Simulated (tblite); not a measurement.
# GFN2-xTB run of C2H4OZn (SMILES O=C[CH2][ZnH])

What is the vertical singlet–triplet gap of C2H4OZn at GFN2-xTB? 

The calculation is run with tblite 0.8.0.

21 further runs of the same task are left out: 21 set aside as unsound or not needed.

### 1 The structure to begin with

The species is C2H4OZn (8 atoms), meant as a singlet with charge 0. As SMILES, `O=C[CH2][ZnH]`. The shape comes from GFN2-xTB, which is rough for such elements, and wasn't checked as a minimum. This is one conformer, not always the lowest.

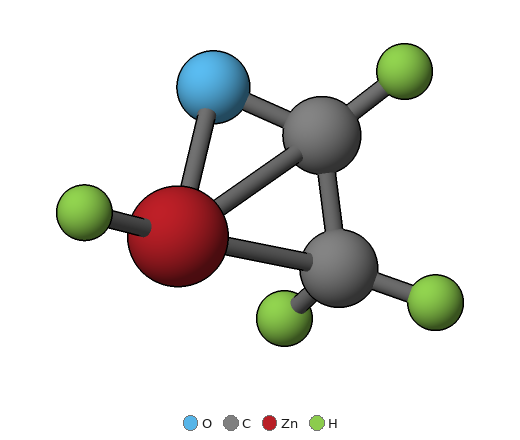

The structure, seen from a chosen angle (oxygen blue, carbon grey, zinc red, hydrogen green).

### 2 Energy and gradient at GFN2-xTB

The input, molecule.xyz:

```xyz
8
start geometry
O     -0.850100     0.056120    -1.228520
C     -0.196340     0.778670    -0.444030
C      0.849370     0.247410     0.344390
Zn    -0.568140    -1.287590     0.329910
H     -0.481960     1.837280    -0.348530
H      1.556330    -0.328550    -0.255050
H      1.355780     0.933170     1.009860
H     -1.664950    -2.236510     0.591970
```

The input, job.py:

```python
import json
import numpy as np
from tblite.interface import Calculator
from tblite.interface import symbols_to_numbers

symbols = list(map(str, np.loadtxt("molecule.xyz", skiprows=2, usecols=0, dtype=str, ndmin=1)))
numbers = np.array(symbols_to_numbers(symbols))
positions = np.loadtxt("molecule.xyz", skiprows=2, usecols=(1, 2, 3), ndmin=2) / 0.5291772

tb = Calculator("GFN2-xTB", numbers, positions, charge=0, uhf=0)
tb.set("verbosity", 0)
tb.set("accuracy", 0.1)
tb.add("spin-polarization", 1.0)
sp = tb.singlepoint()

print(f"E(total): {sp.get('energy'):.8f} Eh")
eps = np.atleast_2d(sp.get("orbital-energies")) * 27.211386
occ = np.atleast_2d(sp.get("orbital-occupations"))
filled = occ.sum(axis=0) if eps.shape[0] == 1 else occ[0]
homo = np.nonzero(filled > 0.5)[0].max()
print(f"HOMO {eps[0, homo]:.4f} eV")
if homo + 1 < eps.shape[1]:
    print(f"LUMO {eps[0, homo + 1]:.4f} eV, gap {eps[0, homo + 1] - eps[0, homo]:.4f} eV")
mu = sp.get("dipole") * 2.541746
print(f"Dipole moment: {np.linalg.norm(mu):.4f} D, components " + " ".join(f"{c:.4f}" for c in mu))
q = sp.get("charges")
g = sp.get("gradient")
print("atom     charge      dE/dx        dE/dy        dE/dz   (Eh/bohr)")
for i, s in enumerate(symbols):
    print(f"{s:<2}{i + 1:<3} {q[i]:9.4f} {g[i, 0]:12.7f} {g[i, 1]:12.7f} {g[i, 2]:12.7f}")
print(f"gradient norm {np.linalg.norm(g):.6f} Eh/bohr")
out = {k: np.asarray(sp.get(k)).tolist() for k in ("energy", "gradient", "charges", "dipole", "orbital-energies", "orbital-occupations")}
out.update(symbols=symbols, positions=(positions * 0.529177210903).tolist())
json.dump(out, open("results.json", "w"))
```

On the command line:

```bash
$ python job.py
```

What it wrote:

```text
E(total): -10.90484546 Eh
HOMO -10.6259 eV
LUMO -6.6994 eV, gap 3.9264 eV
Dipole moment: 2.3863 D, components 1.7209 0.3700 1.6111
atom     charge      dE/dx        dE/dy        dE/dz   (Eh/bohr)
O 1     -0.3949    0.0001843   -0.0000621    0.0000071
C 2      0.1928   -0.0003263   -0.0000353    0.0000733
C 3     -0.1829   -0.0000435    0.0002122    0.0001067
Zn4      0.2420   -0.0001737   -0.0001225    0.0000370
H 5      0.0264    0.0000510    0.0000068   -0.0000211
H 6      0.0831    0.0001064   -0.0000514   -0.0000931
H 7      0.0401    0.0000688   -0.0001141   -0.0000489
H 8     -0.0066    0.0001330    0.0001664   -0.0000610
gradient norm 0.000592 Eh/bohr
```

Run time: 0.35 s. Hardware: 1 thread of Intel Xeon at 2.50GHz (Skylake/Cascade Lake), shared host.

### 3 The triplet at the same level

The input, run.py:

```python
# GFN2-xTB energy and gradient
import json
import numpy as np
from tblite.interface import Calculator

symbols = ["O", "C", "C", "Zn", "H", "H", "H", "H"]
numbers = np.array([8, 6, 6, 30, 1, 1, 1, 1])
positions = np.array([
    [-0.850100, 0.056120, -1.228520],
    [-0.196340, 0.778670, -0.444030],
    [0.849370, 0.247410, 0.344390],
    [-0.568140, -1.287590, 0.329910],
    [-0.481960, 1.837280, -0.348530],
    [1.556330, -0.328550, -0.255050],
    [1.355780, 0.933170, 1.009860],
    [-1.664950, -2.236510, 0.591970],
]) / 0.529177210903

calc = Calculator("GFN2-xTB", numbers, positions, charge=0, uhf=2)
calc.set("verbosity", 0)
calc.set("accuracy", 0.1)
calc.add("spin-polarization", 1.0)
wfn = calc.singlepoint()

print(f"E(total): {wfn.get('energy') * 27.211386:.8f} eV")
eps = np.atleast_2d(wfn.get("orbital-energies")) * 27.211386
occ = np.atleast_2d(wfn.get("orbital-occupations"))
filled = occ.sum(axis=0) if eps.shape[0] == 1 else occ[0]
homo = np.nonzero(filled > 0.5)[0].max()
print("  MO   occupation   energy/eV")
for i in range(max(0, homo - 4), min(eps.shape[1], homo + 5)):
    print(f"{i + 1:4d} {filled[i]:10.4f} {eps[0, i]:12.4f}")
mu = wfn.get("dipole") * 2.541746
print(f"dipole: {np.linalg.norm(mu):.4f} D, components " + " ".join(f"{c:.4f}" for c in mu))
q = wfn.get("charges")
g = wfn.get("gradient")
print("atom     charge      dE/dx        dE/dy        dE/dz   (Eh/bohr)")
for i, s in enumerate(symbols):
    print(f"{s:<2}{i + 1:<3} {q[i]:9.4f} {g[i, 0]:12.7f} {g[i, 1]:12.7f} {g[i, 2]:12.7f}")
print(f"gradient norm {np.linalg.norm(g):.6f} Eh/bohr")
out = {k: np.asarray(wfn.get(k)).tolist() for k in ("energy", "gradient", "charges", "dipole", "orbital-energies", "orbital-occupations")}
out.update(symbols=symbols, positions=(positions * 0.529177210903).tolist())
json.dump(out, open("results.json", "w"))
```

On the command line:

```bash
$ python run.py
```

What it wrote:

```text
E(total): -292.70240813 eV
  MO   occupation   energy/eV
   7     1.0000     -13.4891
   8     1.0000     -12.9094
   9     1.0000     -11.3490
  10     1.0000     -11.0485
  11     1.0000      -6.3820
  12     0.0000      -4.8034
  13     0.0000      -2.2136
  14     0.0000       1.9566
  15     0.0000       3.5958
dipole: 2.6963 D, components 1.7649 0.2854 2.0183
atom     charge      dE/dx        dE/dy        dE/dz   (Eh/bohr)
O 1     -0.3700    0.0475930    0.0486592    0.0445887
C 2      0.0605   -0.0042109   -0.0826798   -0.0091711
C 3     -0.1087   -0.0346730    0.0217435   -0.0294656
Zn4      0.2569   -0.0071356    0.0065357   -0.0015433
H 5      0.0617   -0.0045860    0.0033306    0.0003677
H 6      0.0605   -0.0113359   -0.0077872    0.0011432
H 7      0.0481   -0.0004263    0.0009729   -0.0030762
H 8     -0.0091    0.0147747    0.0092251   -0.0028434
gradient norm 0.129394 Eh/bohr
```

Wall time 0.31 s (1 thread of Intel Xeon at 2.50GHz (Skylake/Cascade Lake), shared host).

### 4 Outcome

Level: GFN2-xTB.

| quantity | value |
| --- | --- |
| singlet: total energy | -10.90485 Eh |
| singlet: dipole moment | 2.39 D |
| singlet: HOMO energy | -10.63 eV |
| singlet: LUMO energy | -6.70 eV |
| singlet: HOMO–LUMO gap | 3.93 eV |
| singlet: largest force on an atom | 0.017 eV/Å |
| triplet: total energy | -10.75662 Eh |
| triplet: dipole moment | 2.70 D |
| triplet: HOMO energy (as the program lists it) | -6.38 eV |
| triplet: LUMO energy (as the program lists it) | -4.80 eV |
| triplet: largest force on an atom | 4.283 eV/Å |
| vertical energy of the triplet above the singlet | 4.034 eV |

In words: At this shape the triplet lies 4.03 eV (389 kJ/mol) above the singlet. Mulliken charges (singlet) run from -0.39 on O1 to +0.24 on Zn4.
